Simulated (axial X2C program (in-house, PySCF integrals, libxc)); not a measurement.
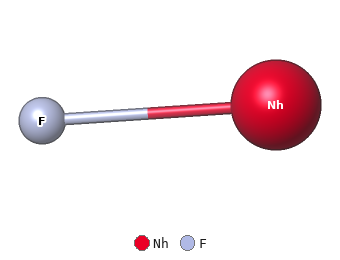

*The molecule at the reference distance of 2.480 Å.*

## Run report: NhF⁻, relativistic diatomic calculation

NhF⁻, single determinant with Ω = 1/2. The distance is the PBE0 minimum at charge −1. Computed at this level: expectation values, HF and Kohn-Sham, two-component X2C with atomic mean-field Coulomb and Gaunt terms, Nh dyall-acv3z, F dyall-av3z (cores contracted) (axial X2C program (in-house, PySCF integrals, libxc)).

## Results in brief

- outcome: converged; the levels of theory disagree widely; a filled level lies above zero
- hardware: 1 thread of Arm Neoverse N1, 16 GiB of memory available, shared host
- wall time: 8.9 s
- peak memory: 0.52 GiB

## Remarks

The highest filled level (PBE0, up to 0.53 eV) lies above zero. That is common for anions, where the functional's self-interaction leaves the outer electrons unbound; only the finite basis holds them, so such levels depend on it.

## Input
```
{"zs": [113, 9], "q": -1, "bas": ["dyall-acv3z", "dyall-av3z"], "r0": 2.0, "levels": ["PBE0", "HF", "PBE", "LDA", "BHandHLYP"], "nst": 3}
```

The line is the task of a batch: nuclear charges, charge, bases, the levels to run, a first guess of the distance and further settings. This report covers the levels named above. The log is that of the reference distance, started from orbitals converged before.

Launched within a batch (the task file carries these settings):
```bash
python <driver script> task.json out
```

## Log
```
two-component X2C + atomic mean field  PBE0
basis functions 252  fitting functions 1264  grid points 5082
iter        total energy     max residual
   1     -48536.840569325     3.75e-06
   2     -48536.840569327     3.08e-06
converged
one-electron -65526.20102379  Coulomb 17583.45594309  exact exchange -182.44539861  xc functional -564.19030595  nuclear repulsion 217.00533206  atomic mean-field constant -64.46511612
```

## Expectation values by level of theory

| quantity | PBE0 | HF | PBE | LDA | BHandHLYP |
| --- | --- | --- | --- | --- | --- |
| effective field for an electron dipole moment (GV/cm) | 438 | 727 | 328 | 349 | 552 |
| field gradient at the first nucleus (a.u.) | 0.851 | 3.22 | −0.581 | −0.307 | 1.34 |
| field gradient at the second nucleus (a.u.) | 0.623 | 0.307 | 0.726 | 0.711 | 0.471 |
| A∥/gI, first nucleus (MHz) | 37600 | 49700 | 30600 | 31700 | 40700 |
| A∥/gI, second nucleus (MHz) | 75.3 | 69.2 | 75.7 | 77.7 | 73.6 |

Each column comes from one determinant, in a basis with contracted cores. The levels disagree widely: the effective field runs from 328 to 727 GV/cm, the field gradient at the first nucleus runs from −0.581 to 3.22 a.u. and the field gradient at the second nucleus runs from 0.307 to 0.726 a.u. They may not all have settled in the same state, and these values aren't reliable properties of the molecule.

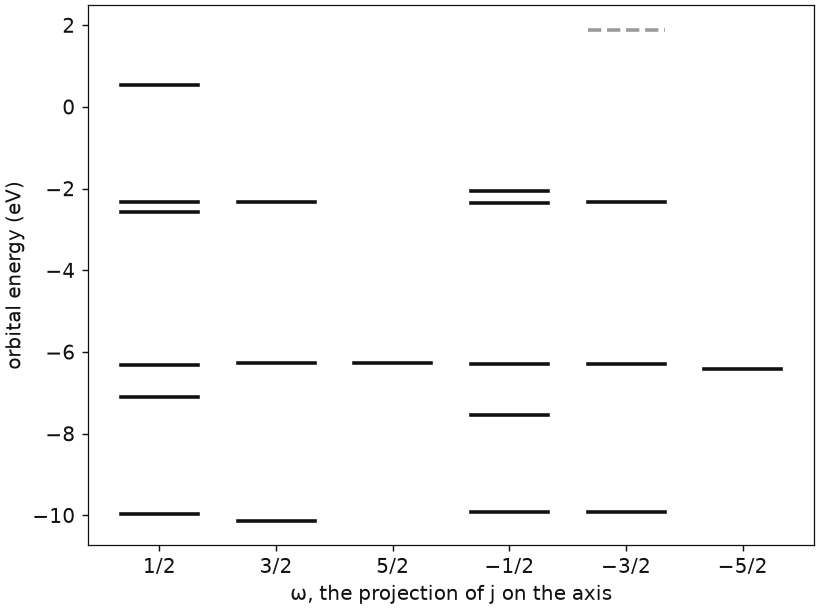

*Orbital energies (PBE0) near the frontier at 2.48 Å, filled (solid) and empty (dashed).*

The highest filled spinor (1/2; 86 % Nh p, 9 % F p) lies at 0.53 eV, the lowest empty one (−3/2; 100 % Nh p) at 1.89 eV. A filled level above zero is held only by the finite basis .
